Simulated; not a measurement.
**Run report: CH7GaO, geometry relaxation**

CH7GaO, computed with RKS B3LYP-D4/def2-SVP.

The input holds or restrains some coordinates. It belongs to a series of runs on one base structure; here: pulled along the bonds that form and break, towards end B. Figures and captions count atoms from 1; the log counts them from 0 in places.

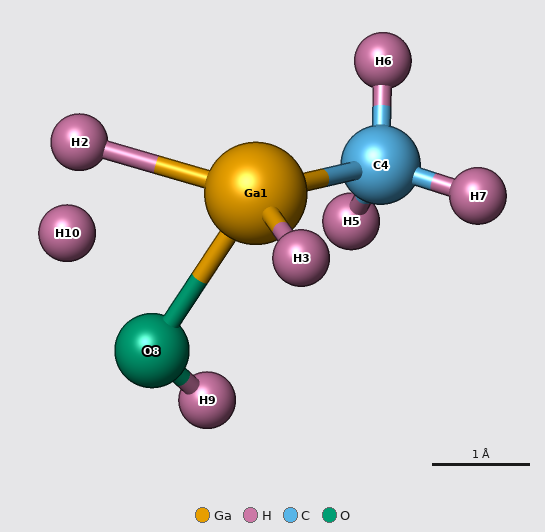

*The structure as given in the input (ball-and-stick view, seen at a tilt; atoms are numbered from 1 in the order of the input). Sticks mark near contacts.*

Bond lengths as drawn: C–Ga 1.98 Å, C–H 1.11 Å, Ga–H 1.57 to 1.92 Å, Ga–O 2.09 Å and H–O 1.01 Å.

Input file
```yaml
crystal:
  periodic: [false, false, false]
  atoms:
    - { symbol: Ga, position_ang: [0.0, 0.0, 0.0] }
    - { symbol: H, position_ang: [0.0, 0.0, 1.92] }
    - { symbol: H, position_ang: [1.3596, 0.0, -0.785] }
    - { symbol: C, position_ang: [-1.7147, 0.0, -0.99] }
    - { symbol: H, position_ang: [-2.2748, -0.9305, -0.7608] }
    - { symbol: H, position_ang: [-2.3188, 0.8797, -0.6846] }
    - { symbol: H, position_ang: [-1.513, 0.0508, -2.0803] }
    - { symbol: O, position_ang: [0.0874, -1.9815, 0.659] }
    - { symbol: H, position_ang: [-0.4591, -2.5661, 0.0429] }
    - { symbol: H, position_ang: [0.0441, -1.0002, 1.8157] }
basis:
  gaussian: { orbitals: def2-SVP }
hamiltonian:
  xc: b3lyp
  dispersion: d4
relax:
  f_tol: 0.15
  max_steps: 25
  restrain:
    - { distance: [0, 7], at: 1.79, k: 30.0 }
    - { distance: [9, 1], at: 0.66, k: 30.0 }
    - { distance: [0, 1], at: 2.77, k: 30.0 }
    - { distance: [9, 7], at: 2.21, k: 30.0 }
```

Hardware: 2 threads of Arm Neoverse V1, 24 GiB of memory available, shared host.

Launch command:
```bash
dft run input.yaml --threads 2 --pin off --max-ram 3072MiB --backend cpu --events-out ev --progress --plain --runs-dir out
```

Output
```
The last accepted step is kept in [file] (removed where the run ends without a failure and the disk answers)
Engine: dft, aarch64-unknown-linux-gnu
Functional definition: B3LYP
  parameter a0 = 0.2
  parameter ax = 0.72
  parameter ac = 0.81
  exchange = (1 - a0 - ax)*slater_x + ax*b88_x + a0*exact_x
  correlation = (1 - ac)*vwn_rpa_c + ac*lyp_c
1027 factors; integrals over basis functions are off by at most 6.2e-4 eV
mean field evaluation 1: about -55555.6010 eV, gradient 7.4e1 eV
mean field evaluation 2: about -55473.1768 eV, gradient 1.8e2 eV
mean field evaluation 4: about -55566.2595 eV, gradient 1.1e1 eV
mean field evaluation 8: about -55566.5871 eV, gradient 5.2e-1 eV
mean field evaluation 16: about -55566.5878 eV, gradient 1.2e-5 eV
mean field -55566.58776640 eV, -2042.0344360293 hartree, gradient 1.2e-5 eV, S^2 0.000000; 0 other end points of the search recorded, 0 dependent functions left out
the calculation of the forces begins
reference -55566.58801536 eV, -2042.0344451782 hartree; 26, 26 occupied and 69, 69 virtual orbitals, 1027 factors
relax step   1: F+E_penalty+E_count = -55566.85933103 eV  Δ(F+E_penalty+E_count) = +0.000e0 eV  max|allowed force component| = 3.073e0 eV/Å  E_restraint = 21.18324488 eV  max|allowed force component, restraints' pulls added| = 2.479e1 eV/Å  Δτ_max = 0.0000 Å  (28 SCF iters, accepted)
  distance Ga 0 - O 7 = 2.0900 Å
  distance H 9 - H 1 = 1.0066 Å
  distance Ga 0 - H 1 = 1.9200 Å
  distance H 9 - O 7 = 1.5175 Å
these checks for a lower state are left out or cut short: starts, cluster_reference, orbital_swaps, neighbouring_geometries, increment
1027 factors; integrals over basis functions are off by at most 4.3e-4 eV
mean field -55567.27563749 eV, -2042.0597148255 hartree, gradient 2.3e-5 eV, S^2 0.000000; 0 other end points of the search recorded, 0 dependent functions left out
the calculation of the forces begins
reference -55567.27588798 eV, -2042.0597240308 hartree; 26, 26 occupied and 69, 69 virtual orbitals, 1027 factors
relax step   2: F+E_penalty+E_count = -55567.52569263 eV  Δ(F+E_penalty+E_count) = -6.664e-1 eV  max|allowed force component| = 3.547e0 eV/Å  E_restraint = 7.81777005 eV  max|allowed force component, restraints' pulls added| = 1.428e1 eV/Å  Δτ_max = 0.1949 Å  (33 SCF iters, accepted)
  distance Ga 0 - O 7 = 2.0039 Å
  distance H 9 - H 1 = 0.8199 Å
  distance Ga 0 - H 1 = 2.2591 Å
  distance H 9 - O 7 = 1.7754 Å
these checks for a lower state are left out or cut short: starts, cluster_reference, orbital_swaps, neighbouring_geometries, increment
1027 factors; integrals over basis functions are off by at most 4.0e-4 eV
mean field -55567.75826028 eV, -2042.0774508858 hartree, gradient 6.3e-5 eV, S^2 0.000000; 0 other end points of the search recorded, 0 dependent functions left out
the calculation of the forces begins
reference -55567.75850589 eV, -2042.0774599120 hartree; 26, 26 occupied and 69, 69 virtual orbitals, 1027 factors
relax step   3: F+E_penalty+E_count = -55568.00484005 eV  Δ(F+E_penalty+E_count) = -4.791e-1 eV  max|allowed force component| = 2.505e0 eV/Å  E_restraint = 1.22141264 eV  max|allowed force component, restraints' pulls added| = 7.102e0 eV/Å  Δτ_max = 0.1948 Å  (31 SCF iters, accepted)
  distance Ga 0 - O 7 = 1.8791 Å
  distance H 9 - H 1 = 0.7079 Å
  distance Ga 0 - H 1 = 2.5491 Å
  distance H 9 - O 7 = 2.0603 Å
these checks for a lower state are left out or cut short: starts, cluster_reference, orbital_swaps, neighbouring_geometries, increment
1027 factors; integrals over basis functions are off by at most 4.6e-4 eV
mean field evaluation 32: about -55567.8641 eV, gradient 1.3e1 eV
mean field -55568.16154344 eV, -2042.0922712687 hartree, gradient 1.3e-5 eV, S^2 0.000000; 0 other end points of the search recorded, 0 dependent functions left out
the calculation of the forces begins
reference -55568.16179043 eV, -2042.0922803455 hartree; 26, 26 occupied and 69, 69 virtual orbitals, 1027 factors
relax step   4: F+E_penalty+E_count = -55568.40309469 eV  Δ(F+E_penalty+E_count) = -3.983e-1 eV  max|allowed force component| = 2.335e0 eV/Å  E_restraint = 0.03460387 eV  max|allowed force component, restraints' pulls added| = 1.136e0 eV/Å  Δτ_max = 0.1944 Å  (28 SCF iters, accepted)
  distance Ga 0 - O 7 = 1.7881 Å
  distance H 9 - H 1 = 0.7063 Å
  distance Ga 0 - H 1 = 2.7710 Å
  distance H 9 - O 7 = 2.2227 Å
these checks for a lower state are left out or cut short: starts, cluster_reference, orbital_swaps, neighbouring_geometries, increment
1027 factors; integrals over basis functions are off by at most 4.7e-4 eV
mean field -55568.37076263 eV, -2042.0999599322 hartree, gradient 9.8e-6 eV, S^2 0.000000; 0 other end points of the search recorded, 0 dependent functions left out
the calculation of the forces begins
reference -55568.37100714 eV, -2042.0999689178 hartree; 26, 26 occupied and 69, 69 virtual orbitals, 1027 factors
relax step   5: F+E_penalty+E_count = -55568.61263559 eV  Δ(F+E_penalty+E_count) = -2.095e-1 eV  max|allowed force component| = 1.424e0 eV/Å  E_restraint = 0.06340112 eV  max|allowed force component, restraints' pulls added| = 6.379e-1 eV/Å  Δτ_max = 0.2000 Å  (28 SCF iters, accepted)
  distance Ga 0 - O 7 = 1.7950 Å
  distance H 9 - H 1 = 0.7238 Å
  distance Ga 0 - H 1 = 2.7749 Å
  distance H 9 - O 7 = 2.2205 Å
these checks for a lower state are left out or cut short: starts, cluster_reference, orbital_swaps, neighbouring_geometries, increment
1027 factors; integrals over basis functions are off by at most 4.3e-4 eV
mean field -55568.43078419 eV, -2042.1021656837 hartree, gradient 1.7e-5 eV, S^2 0.000000; 0 other end points of the search recorded, 0 dependent functions left out
the calculation of the forces begins
reference -55568.43103287 eV, -2042.1021748228 hartree; 26, 26 occupied and 69, 69 virtual orbitals, 1027 factors
relax step   6: F+E_penalty+E_count = -55568.67111861 eV  Δ(F+E_penalty+E_count) = -5.848e-2 eV  max|allowed force component| = 4.514e-1 eV/Å  E_restraint = 0.20662400 eV  max|allowed force component, restraints' pulls added| = 3.612e0 eV/Å  Δτ_max = 0.1823 Å  (28 SCF iters, rejected (line search))
  distance Ga 0 - O 7 = 1.8106 Å
  distance H 9 - H 1 = 0.7722 Å
  distance Ga 0 - H 1 = 2.7879 Å
  distance H 9 - O 7 = 2.2308 Å
these checks for a lower state are left out or cut short: starts, cluster_reference, orbital_swaps, neighbouring_geometries, increment
1027 factors; integrals over basis functions are off by at most 4.5e-4 eV
mean field -55568.41772618 eV, -2042.1016858108 hartree, gradient 8.0e-5 eV, S^2 0.000000; 0 other end points of the search recorded, 0 dependent functions left out
the calculation of the forces begins
reference -55568.41797233 eV, -2042.1016948565 hartree; 26, 26 occupied and 69, 69 virtual orbitals, 1027 factors
relax step   7: F+E_penalty+E_count = -55568.65965146 eV  Δ(F+E_penalty+E_count) = -4.702e-2 eV  max|allowed force component| = 1.542e0 eV/Å  E_restraint = 0.05997132 eV  max|allowed force component, restraints' pulls added| = 2.546e-1 eV/Å  Δτ_max = 0.0911 Å  (25 SCF iters, accepted)
  distance Ga 0 - O 7 = 1.7970 Å
  distance H 9 - H 1 = 0.7221 Å
  distance Ga 0 - H 1 = 2.7731 Å
  distance H 9 - O 7 = 2.2192 Å
these checks for a lower state are left out or cut short: starts, cluster_reference, orbital_swaps, neighbouring_geometries, increment
1027 factors; integrals over basis functions are off by at most 4.4e-4 eV
mean field -55568.42514041 eV, -2042.1019582787 hartree, gradient 6.7e-5 eV, S^2 0.000000; 0 other end points of the search recorded, 0 dependent functions left out
the calculation of the forces begins
reference -55568.42538725 eV, -2042.1019673500 hartree; 26, 26 occupied and 69, 69 virtual orbitals, 1027 factors
relax step   8: F+E_penalty+E_count = -55568.66526703 eV  Δ(F+E_penalty+E_count) = -5.616e-3 eV  max|allowed force component| = 1.656e0 eV/Å  E_restraint = 0.05585959 eV  max|allowed force component, restraints' pulls added| = 1.054e-1 eV/Å  Δτ_max = 0.1000 Å  (25 SCF iters, accepted)
  distance Ga 0 - O 7 = 1.7982 Å
  distance H 9 - H 1 = 0.7199 Å
  distance Ga 0 - H 1 = 2.7723 Å
  distance H 9 - O 7 = 2.2176 Å
1027 factors; integrals over basis functions are off by at most 4.4e-4 eV
mean field evaluation 64: about -55568.4251 eV, gradient 6.7e-5 eV
```

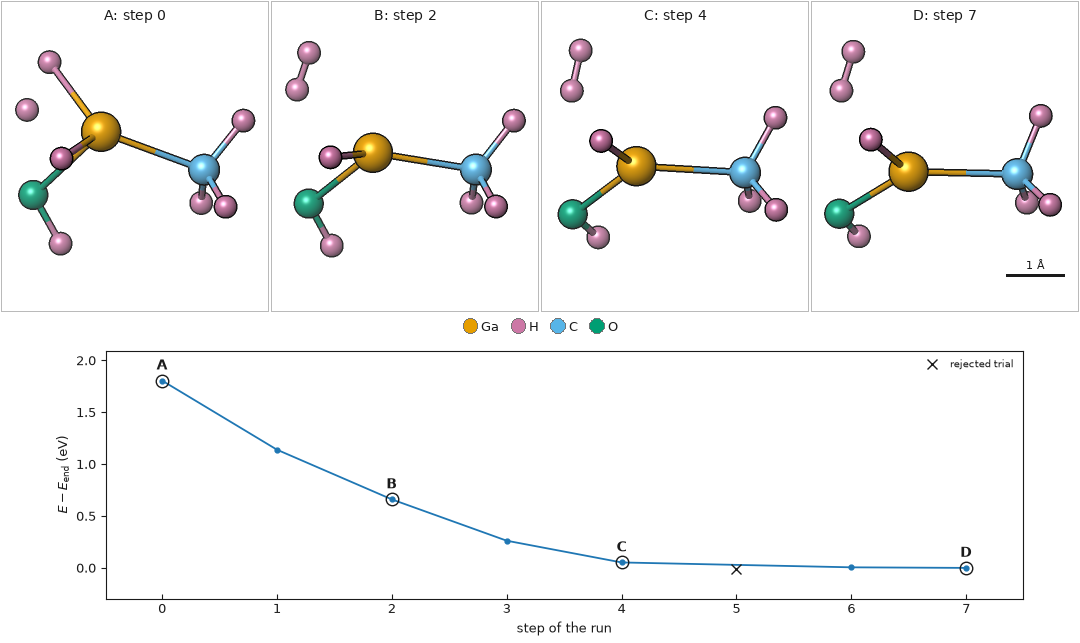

*Frames of the restrained relaxation (ball-and-stick view, seen at a tilt) above the curves, on which the letters mark them (the first geometry is step 0 here and step 1 in the log).*

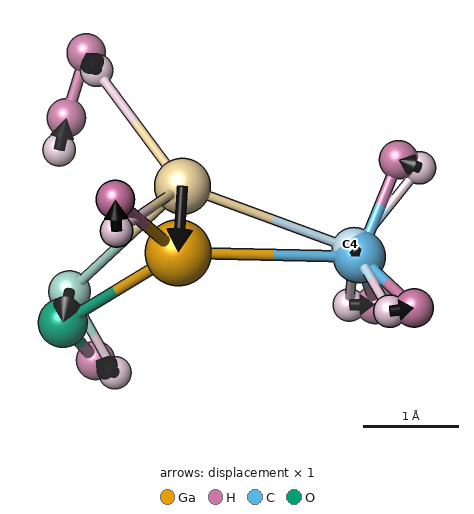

*Start (faint) and end (solid) with the displacements as black arrows, at true length (ball-and-stick view, seen at a tilt). The two geometries are laid on each other by the best rigid fit.*

The energy falls by 1.806 eV in 7 geometry steps. The largest force component goes from 3.1 to 1.7 eV/Å. The line search rejected the trial step at point 5 (counted from 0) and went back. The atom that moves furthest after the best rigid fit is Ga1 (0.71 Å). By element the largest moves are Ga 0.71 Å, O 0.44 Å, H 0.36 Å, C 0.10 Å. Distances before and after: Ga1–H2 1.920 → 2.772 Å, Ga1–O8 2.090 → 1.798 Å, H2–H10 1.007 → 0.720 Å, O8–H9 1.010 → 0.965 Å. New bonds form: H2–H10 (1.01 → 0.72 Å). Among the angles that change: C4–Ga1–O8 101.2° → 118.8°, H3–Ga1–O8 97.0° → 111.8°, H3–Ga1–C4 120.0° → 129.4°. (Atoms are counted from 1 in the order of the input.)

```
mean field -55568.42514041 eV, -2042.1019582787 hartree, gradient 6.7e-5 eV, S^2 0.000000; 1 other end points of the search recorded, 0 dependent functions left out
the calculation of the forces begins
reference -55568.42538725 eV, -2042.1019673500 hartree; 26, 26 occupied and 69, 69 virtual orbitals, 1027 factors
Total energy: -55568.66551387 eV, -2042.1107918406 hartree
Atom 0 at     0.067060    -0.519710    -0.474674 Å, force    -0.059153     0.156068    -0.161410 eV/Å
Atom 1 at    -0.069787    -0.042332     2.252735 Å, force    -0.254989     1.656386     0.780042 eV/Å
Atom 2 at     1.408756     0.276311    -0.606424 Å, force    -0.040978    -0.004811    -0.008385 eV/Å
Atom 3 at    -1.750635    -0.023282    -1.070796 Å, force    -0.005352     0.056377    -0.105383 eV/Å
Atom 4 at    -2.493999    -0.812110    -0.877814 Å, force     0.041589    -0.014343     0.038306 eV/Å
Atom 5 at    -2.086766     0.902907    -0.575598 Å, force     0.027659    -0.012850     0.009291 eV/Å
Atom 6 at    -1.736103     0.175460    -2.156391 Å, force    -0.013978     0.009922     0.030078 eV/Å
Atom 7 at     0.316637    -2.124596     0.297098 Å, force     0.091552    -0.356673    -0.056140 eV/Å
Atom 8 at    -0.466613    -2.682949     0.379973 Å, force    -0.004636     0.008316    -0.012911 eV/Å
Atom 9 at     0.022150    -0.697497     1.968791 Å, force     0.218285    -1.498391    -0.513489 eV/Å
Dipole moment:    -0.416958     0.085558    -0.110120 e Å
```

Trajectory as extended XYZ (Å, eV, eV/Å), 8 frames, from step=1 to step=8
```
10
Properties=species:S:1:pos:R:3:forces:R:3 step=1 energy=-55566.85933
Ga    0.0000    0.0000    0.0000    0.3289  -3.0734  -0.5662
H     0.0000    0.0000    1.9200    0.2059  -1.1005   0.0849
H     1.3596    0.0000   -0.7850    0.2972   0.8547   0.3961
C    -1.7147    0.0000   -0.9900   -0.5469   0.7480   0.4556
H    -2.2748   -0.9305   -0.7608    0.1884   0.3190   0.0396
H    -2.3188    0.8797   -0.6846   -0.1611  -0.3149  -0.3464
H    -1.5130    0.0508   -2.0803    0.0769   0.0643   0.3364
O     0.0874   -1.9815    0.6590   -0.5924   0.5149  -0.9800
H    -0.4591   -2.5661    0.0429    0.7816   0.9652   1.5867
H     0.0441   -1.0002    1.8157   -0.5785   1.0229  -1.0065
10
Properties=species:S:1:pos:R:3:forces:R:3 step=2 energy=-55567.52569
Ga    0.0075   -0.1010   -0.1523   -0.0124  -3.5465   0.1641
H     0.0046   -0.0569    2.1064    0.1077  -0.3034   0.0913
H     1.3752    0.0095   -0.7898    0.9534   0.9425   0.1146
C    -1.7282    0.0043   -0.9950   -0.6841   0.6071   0.1657
H    -2.2746   -0.9279   -0.7603    0.0868   0.2417   0.0031
H    -2.3226    0.8796   -0.6871   -0.1771  -0.1072  -0.2506
H    -1.5140    0.0520   -2.0788   -0.1152   0.0811   0.0976
O     0.1001   -1.9786    0.5417    0.0534   1.3331  -0.4686
H    -0.4690   -2.5756    0.0389   -0.0733  -0.0169   0.0887
H     0.0317   -0.8532    1.9131   -0.1391   0.7685  -0.0059
10
Properties=species:S:1:pos:R:3:forces:R:3 step=3 energy=-55568.00484
Ga    0.0100   -0.2375   -0.2912    0.2018  -2.2900   0.3356
H     0.0035   -0.0604    2.2517   -0.0587   2.5045   0.8768
H     1.4033    0.0315   -0.7895    0.9352   0.8542   0.0467
C    -1.7438    0.0113   -0.9989   -0.4991   0.2307  -0.1555
H    -2.2762   -0.9234   -0.7612   -0.1446   0.1659  -0.0822
H    -2.3270    0.8827   -0.6888   -0.1417   0.1166  -0.0850
H    -1.5211    0.0552   -2.0792   -0.3633   0.0847  -0.0841
O     0.1160   -1.9758    0.4143    0.8525   1.2448   0.0872
H    -0.4830   -2.5894    0.0177   -0.8491  -0.7184  -0.3312
H     0.0290   -0.7420    2.0620    0.0669  -2.1930  -0.6082
10
Properties=species:S:1:pos:R:3:forces:R:3 step=4 energy=-55568.40310
Ga    0.0344   -0.3967   -0.4000    1.1405   0.4565  -0.3445
H     0.0028   -0.0334    2.3469   -0.0772   2.3354   0.8743
H     1.5173    0.1550   -0.7549   -0.7193   0.0390   0.3126
C    -1.7617    0.0128   -1.0184    0.0208  -0.1648  -0.3472
H    -2.3300   -0.9010   -0.7890   -0.2478   0.0995  -0.0783
H    -2.3111    0.8970   -0.6787    0.0941   0.1194   0.0816
H    -1.6047    0.0714   -2.1112   -0.3571   0.0813  -0.0228
O     0.1754   -2.0182    0.3403   -0.1900  -1.0653  -0.1630
H    -0.5354   -2.6306    0.0754    0.2658   0.2603   0.3509
H     0.0237   -0.7041    2.1265    0.0704  -2.1613  -0.6637
10
Properties=species:S:1:pos:R:3:forces:R:3 step=5 energy=-55568.61264
Ga    0.1096   -0.4529   -0.4066   -0.1881   0.2050  -0.6517
H    -0.0822   -0.0860    2.3372   -0.2345   1.4245   0.8636
H     1.4580    0.3009   -0.6743   -0.0543  -0.0263   0.2022
C    -1.7185   -0.0183   -1.0355   -0.1458  -0.1331  -0.1401
H    -2.4067   -0.8455   -0.7896    0.0201   0.0845   0.1552
H    -2.1378    0.9213   -0.6458    0.0407   0.0243   0.0516
H    -1.7261    0.0486   -2.1380    0.1329   0.1164   0.0189
O     0.2655   -2.1105    0.2642   -0.4107  -0.7718   0.0412
H    -0.5760   -2.6145    0.2706    0.6379   0.3889   0.0428
H     0.0249   -0.6910    1.9547    0.2018  -1.3124  -0.5835
10
Properties=species:S:1:pos:R:3:forces:R:3 step=6 energy=-55568.67112 accepted=F
Ga    0.1098   -0.5141   -0.5375   -0.0595   0.1658   0.2743
H    -0.1236   -0.0346    2.1990   -0.0623  -0.2121   0.1753
H     1.4542    0.2803   -0.6780   -0.0473  -0.0533  -0.0582
C    -1.7353    0.0006   -1.0433    0.0223  -0.1933  -0.2742
H    -2.4391   -0.8040   -0.7748   -0.0116   0.0517   0.0278
H    -2.0899    0.9454   -0.5986    0.1655  -0.0430   0.0424
H    -1.7670    0.1159   -2.1415   -0.0715   0.0550   0.0436
O     0.3420   -2.1005    0.3036   -0.0497  -0.2412  -0.3095
H    -0.4576   -2.6437    0.3476    0.0814   0.0190   0.0181
H    -0.0827   -0.7932    2.0606    0.0326   0.4514   0.0605
10
Properties=species:S:1:pos:R:3:forces:R:3 step=7 energy=-55568.65965
Ga    0.0990   -0.4993   -0.4667   -0.0474   0.2317  -0.2500
H    -0.0960   -0.0410    2.2613   -0.2237   1.5418   0.7947
H     1.4442    0.2904   -0.6195   -0.0591  -0.0454   0.0398
C    -1.7287   -0.0283   -1.0476   -0.0312  -0.0031  -0.0481
H    -2.4341   -0.8392   -0.8045    0.0066   0.0354   0.0221
H    -2.0846    0.9019   -0.5744    0.0323  -0.0163  -0.0285
H    -1.7443    0.1182   -2.1402   -0.0202   0.0560   0.0064
O     0.2911   -2.1229    0.2792   -0.0991  -0.5359  -0.0329
H    -0.5270   -2.6457    0.3095    0.2546   0.1415   0.0187
H    -0.0090   -0.6818    1.9399    0.1873  -1.4057  -0.5221
10
Properties=species:S:1:pos:R:3:forces:R:3 step=8 energy=-55568.66527
Ga    0.0671   -0.5197   -0.4747   -0.0592   0.1561  -0.1614
H    -0.0698   -0.0423    2.2527   -0.2550   1.6564   0.7800
H     1.4088    0.2763   -0.6064   -0.0410  -0.0048  -0.0084
C    -1.7506   -0.0233   -1.0708   -0.0054   0.0564  -0.1054
H    -2.4940   -0.8121   -0.8778    0.0416  -0.0143   0.0383
H    -2.0868    0.9029   -0.5756    0.0277  -0.0129   0.0093
H    -1.7361    0.1755   -2.1564   -0.0140   0.0099   0.0301
O     0.3166   -2.1246    0.2971    0.0916  -0.3567  -0.0561
H    -0.4666   -2.6829    0.3800   -0.0046   0.0083  -0.0129
H     0.0221   -0.6975    1.9688    0.2183  -1.4984  -0.5135
```

Key numbers

```csv
quantity,value
outcome,converged under the restraints of the input
total energy,−55568.6655 eV
mean-field energy,−55568.4254 eV
"largest force (length of the vector) at the end, held atoms and coordinates included",1.849 eV/Å
wall time,22 s (CPU time 43 s)
peak memory,0.2 GiB
```
